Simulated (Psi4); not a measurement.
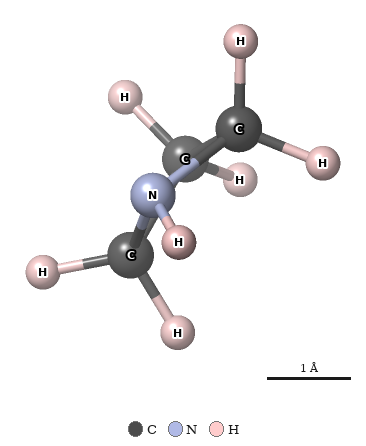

*The structure as given in the input (ball-and-stick view, seen at an oblique angle).*

Bond lengths as drawn: C–C 1.54 Å, C–H 1.09 to 1.10 Å, C–N 1.47 Å and H–N 1.01 Å.

## Run report: C$_{3}$H$_{7}$N, energy and gradient calculation

System: C$_{3}$H$_{7}$N.
Method: HF/cc-pVDZ, RHF (Psi4 1.11).

The geometry comes from this level: PBE0-D4/def2-TZVP.

The program's output
```
Psi4 1.11 release

gradient() will perform analytic gradient computation.

   => Loading Basis Set <=

    Name: CC-PVDZ
    Role: ORBITAL
    Keyword: BASIS

         ---------------------------------------------------------
                                   SCF
                              RHF Reference
                        1 Threads,   2098 MiB Core
         ---------------------------------------------------------

  ==> Geometry <==

    Molecular point group: c1
    Full point group: C1

    Geometry (in Angstrom), charge = 0, multiplicity = 1:

       Center              X                  Y                   Z               Mass
    ------------   -----------------  -----------------  -----------------  -----------------
         C           -0.749107840795     0.625967976530    -0.497415739356    12.000000000000
         C           -0.648037840795    -0.179572023470     0.807094260644    12.000000000000
         N            0.594202159205    -0.781012023470     0.296684260644    14.003074004430
         C            0.748832159205     0.325497976530    -0.660985739356    12.000000000000
         H           -1.354347840795     0.117767976530    -1.248135739356     1.007825032230
         H           -1.052737840795     1.669307976530    -0.427365739356     1.007825032230
         H           -0.503957840795     0.475707976530     1.677244260644     1.007825032230
         H           -1.444837840795    -0.893232023470     1.032064260644     1.007825032230
         H            1.341542159205    -0.891652023470     0.969704260644     1.007825032230
         H            1.370252159205     1.153367976530    -0.292515739356     1.007825032230
         H            1.107392159205     0.029577976530    -1.650275739356     1.007825032230

  Running in c1 symmetry.

  Rotational constants: A =      0.38787  B =      0.38442  C =      0.22382 [cm^-1]
  Rotational constants: A =  11627.96612  B =  11524.51168  C =   6710.02721 [MHz]
  Nuclear repulsion =  129.351746507173658

  Charge       = 0
  Multiplicity = 1
  Electrons    = 32
  Nalpha       = 16
  Nbeta        = 16

  ==> Algorithm <==

  SCF Algorithm Type is PK.
  DIIS enabled.
  MOM disabled.
  Fractional occupation disabled.
  Guess Type is SAD.
  Energy threshold   = 1.00e-09
  Density threshold  = 1.00e-08
  Integral threshold = 1.00e-12

  ==> Primary Basis <==

  Basis Set: CC-PVDZ
    Blend: CC-PVDZ
    Number of shells: 45
    Number of basis functions: 91
    Number of Cartesian functions: 95
    Spherical Harmonics?: true
    Max angular momentum: 2

  ==> Integral Setup <==

  Using in-core PK algorithm.
   Calculation information:
      Number of atoms:                  11
      Number of AO shells:              45
      Number of primitives:            123
      Number of atomic orbitals:        95
      Number of basis functions:        91

      Integral cutoff                 1.00e-12
      Number of threads:                 1

  Performing in-core PK
  Using 17526782 doubles for integral storage.
  We computed 535952 shell quartets total.
  Whereas there are 536130 unique shell quartets.

  ==> DiskJK: Disk-Based J/K Matrices <==

    J tasked:                  Yes
    K tasked:                  Yes
    wK tasked:                  No
    Memory [MiB]:             1573
    Schwarz Cutoff:          1E-12

  Minimum eigenvalue in the overlap matrix is 3.3638378669E-03.
  Reciprocal condition number of the overlap matrix is 5.4680912786E-04.
    Using symmetric orthogonalization.

  ==> Pre-Iterations <==

  SCF Guess: Superposition of Atomic Densities via on-the-fly atomic UHF (no occupation information).

   -------------------------
    Irrep   Nso     Nmo
   -------------------------
     A         91      91
   -------------------------
    Total      91      91
   -------------------------

  ==> Iterations <==

                        Total Energy        Delta E     RMS |[F,P]|

   @RHF iter SAD:  -171.78215212320490   -1.71782e+02   0.00000e+00
   @RHF iter   1:  -171.99290420341788   -2.10752e-01   4.35672e-03 ADIIS/DIIS
   @RHF iter   2:  -172.07338089623948   -8.04767e-02   2.14841e-03 ADIIS/DIIS
   @RHF iter   3:  -172.09150013448740   -1.81192e-02   4.60674e-04 ADIIS/DIIS
   @RHF iter   4:  -172.09285192689981   -1.35179e-03   7.33103e-05 DIIS
   @RHF iter   5:  -172.09288584391396   -3.39170e-05   2.58653e-05 DIIS
   @RHF iter   6:  -172.09288960453495   -3.76062e-06   5.61824e-06 DIIS
   @RHF iter   7:  -172.09288986070908   -2.56174e-07   1.04805e-06 DIIS
   @RHF iter   8:  -172.09288987119945   -1.04904e-08   3.75728e-07 DIIS
   @RHF iter   9:  -172.09288987258873   -1.38928e-09   1.01746e-07 DIIS
   @RHF iter  10:  -172.09288987273823   -1.49498e-10   2.82034e-08 DIIS
   @RHF iter  11:  -172.09288987274942   -1.11982e-11   7.46638e-09 DIIS
  Energy and wave function converged.

  ==> Post-Iterations <==

    Orbital Energies [Eh]
    ---------------------

    Doubly Occupied:

       1A    -15.534688     2A    -11.249373     3A    -11.249369
       4A    -11.223222     5A     -1.231850     6A     -0.969898
       7A     -0.908913     8A     -0.761590     9A     -0.688570
      10A     -0.652293    11A     -0.549499    12A     -0.527873
      13A     -0.514603    14A     -0.467943    15A     -0.451960
      16A     -0.366607

    Virtual:

      17A      0.181577    18A      0.208814    19A      0.229097
      20A      0.230597    21A      0.266107    22A      0.285400
      23A      0.310944    24A      0.326138    25A      0.347221
      26A      0.419747    27A      0.460723    28A      0.593410
      29A      0.618329    30A      0.631368    31A      0.682095
      32A      0.746309    33A      0.785686    34A      0.803681
      35A      0.824483    36A      0.858251    37A      0.870991
      38A      0.885837    39A      0.903426    40A      0.910535
      41A      0.921397    42A      0.922978    43A      0.959025
      44A      1.055263    45A      1.081575    46A      1.098585
      47A      1.177296    48A      1.205998    49A      1.401710
      50A      1.436640    51A      1.454105    52A      1.471033
      53A      1.523341    54A      1.669199    55A      1.709606
      56A      1.733478    57A      1.734094    58A      1.817149
      59A      1.819250    60A      1.862035    61A      1.885444
      62A      1.900600    63A      1.914865    64A      1.966952
      65A      1.992150    66A      1.999509    67A      2.007504
      68A      2.037708    69A      2.101525    70A      2.161588
      71A      2.203309    72A      2.218688    73A      2.249875
      74A      2.314391    75A      2.357910    76A      2.415910
      77A      2.469820    78A      2.479104    79A      2.581513
      80A      2.604940    81A      2.712394    82A      2.761984
      83A      2.774388    84A      2.828860    85A      2.857301
      86A      2.890326    87A      2.910740    88A      3.013137
      89A      3.019783    90A      3.103351    91A      3.405487

    Final Occupation by Irrep:
              A
    DOCC [    16 ]
    NA   [    16 ]
    NB   [    16 ]

  @RHF Final Energy:  -172.09288987274942

   => Energetics <=

    Nuclear Repulsion Energy =            129.3517465071736581
    One-Electron Energy =                -488.1927656059101537
    Two-Electron Energy =                 186.7481292259870997
    Total Energy =                       -172.0928898727494243

Computation Completed

Properties will be evaluated at   0.000000,   0.000000,   0.000000 [a0]

Properties computed using the SCF density matrix

 Multipole Moments:

 ------------------------------------------------------------------------------------
     Multipole            Electronic (a.u.)      Nuclear  (a.u.)        Total (a.u.)
 ------------------------------------------------------------------------------------

 L = 1.  Multiply by 2.5417464519 to convert [e a0] to [Debye]
 Dipole X            :          0.5676091           -0.5048609            0.0627481
 Dipole Y            :         -1.1084728            1.5592607            0.4507879
 Dipole Z            :          0.1587329            0.0560613            0.2147941
 Magnitude           :                                                    0.5032729

 ------------------------------------------------------------------------------------

	total time  =          3 seconds =       0.05 minutes

         ------------------------------------------------------------
                                   SCF GRAD
         ------------------------------------------------------------

  ==> Geometry <==

    Molecular point group: c1
    Full point group: C1

    Geometry (in Angstrom), charge = 0, multiplicity = 1:

       Center              X                  Y                   Z               Mass
    ------------   -----------------  -----------------  -----------------  -----------------
         C           -0.749107840795     0.625967976530    -0.497415739356    12.000000000000
         C           -0.648037840795    -0.179572023470     0.807094260644    12.000000000000
         N            0.594202159205    -0.781012023470     0.296684260644    14.003074004430
         C            0.748832159205     0.325497976530    -0.660985739356    12.000000000000
         H           -1.354347840795     0.117767976530    -1.248135739356     1.007825032230
         H           -1.052737840795     1.669307976530    -0.427365739356     1.007825032230
         H           -0.503957840795     0.475707976530     1.677244260644     1.007825032230
         H           -1.444837840795    -0.893232023470     1.032064260644     1.007825032230
         H            1.341542159205    -0.891652023470     0.969704260644     1.007825032230
         H            1.370252159205     1.153367976530    -0.292515739356     1.007825032230
         H            1.107392159205     0.029577976530    -1.650275739356     1.007825032230

  Nuclear repulsion =  129.351746507173658

  ==> Basis Set <==

  Basis Set: CC-PVDZ
    Blend: CC-PVDZ
    Number of shells: 45
    Number of basis functions: 91
    Number of Cartesian functions: 95
    Spherical Harmonics?: true
    Max angular momentum: 2

  ==> DirectJKGrad: Integral-Direct SCF Gradients <==

    Gradient:                    1
    J tasked:                  Yes
    K tasked:                  Yes
    wK tasked:                  No
    Integrals threads:           1
    Schwarz Cutoff:          1E-12

  -Total Gradient:
     Atom            X                  Y                   Z
    ------   -----------------  -----------------  -----------------
       1        0.001487691263    -0.000815833619     0.001135185882
       2       -0.000381121322     0.001788968944    -0.001946998721
       3       -0.003518888627    -0.002540777960    -0.004222032354
       4       -0.002448868951     0.001044304998     0.000233143040
       5        0.000060700558    -0.000386411021    -0.000075113562
       6        0.000389148106    -0.000206017055     0.000300091872
       7        0.000095349934     0.001575744749     0.000761446695
       8       -0.000895581527    -0.000765443703    -0.000068894406
       9        0.004906189387    -0.000900496957     0.004357637794
      10        0.000214712370     0.001617239843     0.000633025179
      11        0.000090668810    -0.000411278219    -0.001107491419

	total time  =          4 seconds =       0.07 minutes
```

Standard output
```
gradient / Eh bohr^-1
[[ 1.488e-03 -8.160e-04  1.135e-03]
 [-3.810e-04  1.789e-03 -1.947e-03]
 [-3.519e-03 -2.541e-03 -4.222e-03]
 [-2.449e-03  1.044e-03  2.330e-04]
 [ 6.100e-05 -3.860e-04 -7.500e-05]
 [ 3.890e-04 -2.060e-04  3.000e-04]
 [ 9.500e-05  1.576e-03  7.610e-04]
 [-8.960e-04 -7.650e-04 -6.900e-05]
 [ 4.906e-03 -9.000e-04  4.358e-03]
 [ 2.150e-04  1.617e-03  6.330e-04]
 [ 9.100e-05 -4.110e-04 -1.107e-03]]
energy = -172.0928898727 Eh
CURRENT ENERGY                                   -172.0928898727
CURRENT REFERENCE ENERGY                         -172.0928898727
DD SOLVATION ENERGY                                 0.0000000000
HF KINETIC ENERGY                                 171.9793812439
HF POTENTIAL ENERGY                              -344.0722711166
HF TOTAL ENERGY                                  -172.0928898727
HF VIRIAL RATIO                                     2.0006600130
NUCLEAR REPULSION ENERGY                          129.3517465072
ONE-ELECTRON ENERGY                              -488.1927656059
PCM POLARIZATION ENERGY                             0.0000000000
PE ENERGY                                           0.0000000000
SCF ITERATION ENERGY                             -172.0928898727
SCF ITERATIONS                                     11.0000000000
SCF TOTAL ENERGY                                 -172.0928898727
TWO-ELECTRON ENERGY                               186.7481292260
```

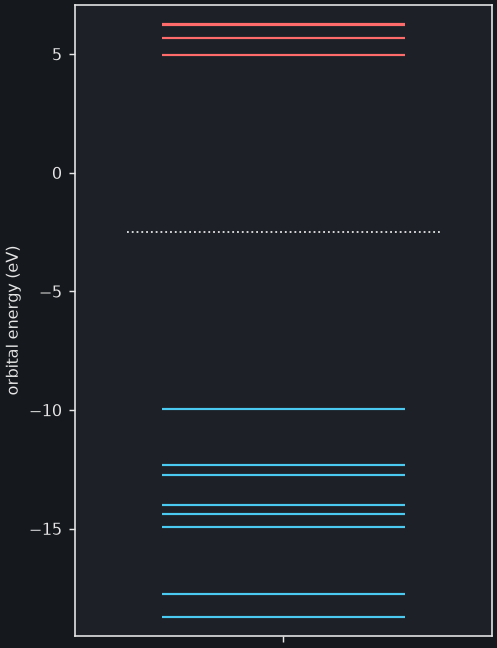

*Orbital energies near the frontier; the dotted line parts filled from empty levels, and levels within 0.02 eV of each other stand side by side.*

Highest filled −9.98 eV, lowest empty 4.94 eV, 14.92 eV apart.

This output came from the following input.

The input (run.py)
```python
import psi4

psi4.set_memory('2200 MB')
psi4.set_num_threads(1)
psi4.set_output_file('output.dat', False)

m = psi4.geometry("""
0 1
C     -0.695400     0.475810    -0.497970
C     -0.594330    -0.329730     0.806540
N      0.647910    -0.931170     0.296130
C      0.802540     0.175340    -0.661540
H     -1.300640    -0.032390    -1.248690
H     -0.999030     1.519150    -0.427920
H     -0.450250     0.325550     1.676690
H     -1.391130    -1.043390     1.031510
H      1.395250    -1.041810     0.969150
H      1.423960     1.003210    -0.293070
H      1.161100    -0.120580    -1.650830
symmetry c1
""")

psi4.set_options({
    'basis': 'cc-pVDZ',
    'puream': True,
    'e_convergence': 1e-09,
    'd_convergence': 1e-08,
    'scf_type': 'pk',
})

energy_value, wavefunction = psi4.gradient("hf", molecule=m, return_wfn=True)
print('gradient / Eh bohr^-1')
print(energy_value.np.round(6))
print(f'energy = {wavefunction.energy():.10f} Eh')
for k, v in sorted(psi4.core.scalar_variables().items()):
    print(f'{k:45s} {v:18.10f}')
```

Launch command:
```bash
python run.py
```

Key numbers

- outcome: converged
- total energy: −172.092890 hartree
- basis functions: 91
- largest force: 0.341 eV/Å
- HOMO: −9.98 eV
- LUMO: 4.94 eV
- dipole moment: 1.28 D
- hardware: 1 thread of Intel Xeon (Granite Rapids), 32 GiB of memory available, shared host
- wall time: 8.4 s
- peak memory: 0.33 GiB
